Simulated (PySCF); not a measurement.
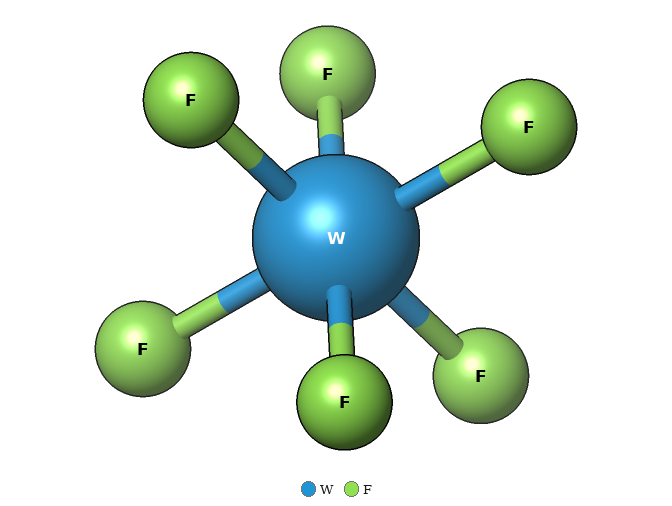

The species is neutral and a spin singlet. The computed structure is the end point of a PBE0-D3(BJ)/def2-SVP optimisation. No frequency run is at hand to confirm it as a minimum. Method: CAM-B3LYP/def2-SVPD, gas phase, core potentials on W (PySCF 2.14.0). Excitations: vertical, linear response.

Estimate the HOMO energy (Kohn–Sham orbital).

−14.50 eV.

Give the HOMO–LUMO gap at this level.

10.66 eV.

Give the mean static polarisability at this level.

46.4 bohr³.

Give the lowest vertical singlet excitation at this level.

6.29 eV.

The TDDFT CAM-B3LYP/def2-SVPD run behind this (7 atoms in its input) needed 21 s of wall time on one thread (processor not recorded).
